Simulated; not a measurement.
## Two runs on C2H8OSi

System: C2H8OSi, SMILES CO[SiH2]C.
Method of run A: RKS PBE0-D4/def2-TZVPP.

The geometry comes from this level: PBE0-D4/def2-TZVP. Text and figures count atoms from 1; the logs count them from 0 in places.

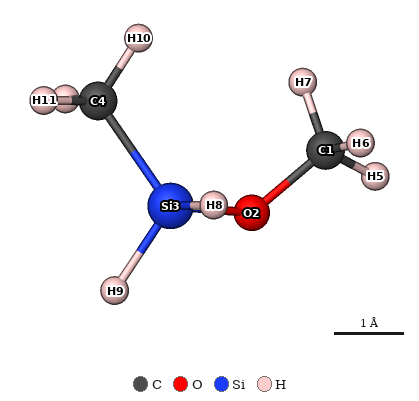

Fig. 1: The structure as given in the input (ball-and-stick view, seen at a tilt; atoms are numbered from 1 in the order of the input). Bond lengths as drawn: C–H 1.09 to 1.10 Å, C–O 1.41 Å, C–Si 1.86 Å, H–Si 1.48 to 1.49 Å and O–Si 1.65 Å.

**The input, run A**
```yaml
crystal:
  periodic: [false, false, false]
  atoms:
    - {symbol: C, position_ang: [0.090913, 1.599502, -1.010710]}
    - {symbol: O, position_ang: [0.715314, 0.340310, -1.046324]}
    - {symbol: Si, position_ang: [0.813079, -0.647301, 0.266875]}
    - {symbol: C, position_ang: [-0.854178, -1.277028, 0.813411]}
    - {symbol: H, position_ang: [0.306486, 2.118040, -1.946783]}
    - {symbol: H, position_ang: [0.464358, 2.214361, -0.182192]}
    - {symbol: H, position_ang: [-0.997171, 1.508076, -0.911535]}
    - {symbol: H, position_ang: [1.443101, 0.096371, 1.398528]}
    - {symbol: H, position_ang: [1.691660, -1.767902, -0.148769]}
    - {symbol: H, position_ang: [-1.508818, -0.460020, 1.127203]}
    - {symbol: H, position_ang: [-0.737347, -1.953775, 1.664729]}
    - {symbol: H, position_ang: [-1.350495, -1.825736, 0.009468]}
basis:
  gaussian: {orbitals: def2-TZVPP}
hamiltonian: {xc: pbe0, dispersion: d4}
output: {orbitals: {seedname: orbitals}}
```

Hardware: 4 CPU threads, shared host.

**Output (run A)**
```
Functional definition: PBE0
  parameter a = 0.25
  parameter kappa = 0.804
  parameter beta = 0.06672455060314922
  exchange = (1 - a)*pbe_x(kappa = kappa, mu = beta*pi^2/3) + a*exact_x
  correlation = pbe_c(beta = beta)
1274 factors; their error is unknown
mean field evaluation 1: about -12115.1288 eV, gradient 6.6e1 eV
mean field evaluation 2: about -12109.3537 eV, gradient 8.3e1 eV
mean field evaluation 4: about -12123.8757 eV, gradient 4.2e0 eV
mean field evaluation 8: about -12123.9181 eV, gradient 4.8e-2 eV
mean field -12123.91808267 eV, -445.5457716513 hartree, gradient 2.2e-5 eV, S^2 0.000000; 0 other end points of the search recorded, 0 dependent functions left out
reference -12123.91811612 eV, -445.5457728804 hartree; 21, 21 occupied and 226, 226 virtual orbitals, 1274 factors
Total energy: -12124.09233850 eV, -445.5521754349 hartree
```

Run B used a changed input.

**The two runs side by side**

| quantity | run A | run B |
| --- | --- | --- |
| outcome | converged | converged |
| total energy (hartree) | −445.552175 | −445.263888 |
| HOMO (eV) | −7.95 | −7.82 |
| LUMO (eV) | 0.87 | 1.42 |
| basis functions | 247 | 100 |
| wall time (shared host) | 1.9 s | 0.85 s |

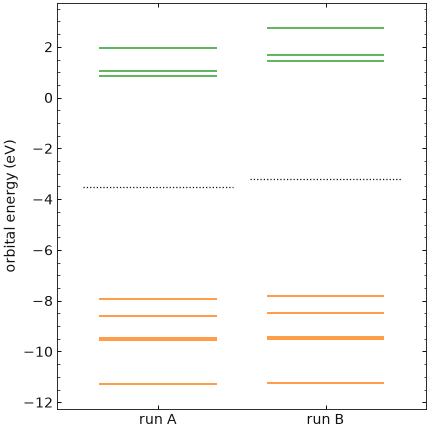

Fig. 2: The five highest filled and three lowest empty orbital energies of the two runs; the dotted lines part filled from empty levels. The HOMO–LUMO gap is 8.82 eV in run A and 9.25 eV in run B.

What was changed in the input?

The change (lines with − go, lines with + come):
```diff
-  gaussian: {orbitals: def2-TZVPP}
+  gaussian: {orbitals: def2-SVP}
```

The total energy of run B is 180.9 kcal/mol higher, which measures the change of settings and not a stability. The HOMO goes from −7.95 to −7.82 eV. The LUMO goes from 0.87 to 1.42 eV. The basis functions go from 247 to 100.

**Output (run B)**
```
Functional definition: PBE0
  parameter a = 0.25
  parameter kappa = 0.804
  parameter beta = 0.06672455060314922
  exchange = (1 - a)*pbe_x(kappa = kappa, mu = beta*pi^2/3) + a*exact_x
  correlation = pbe_c(beta = beta)
1119 factors; their error is unknown
mean field evaluation 1: about -12109.4386 eV, gradient 5.5e1 eV
mean field evaluation 2: about -12106.0868 eV, gradient 6.8e1 eV
mean field evaluation 4: about -12116.0152 eV, gradient 2.7e0 eV
mean field evaluation 8: about -12116.0267 eV, gradient 5.5e-2 eV
mean field -12116.07339133 eV, -445.2574845620 hartree, gradient 8.8e-5 eV, S^2 0.000000; 0 other end points of the search recorded, 0 dependent functions left out
reference -12116.07341902 eV, -445.2574855796 hartree; 21, 21 occupied and 79, 79 virtual orbitals, 1119 factors
Total energy: -12116.24764141 eV, -445.2638881340 hartree
```
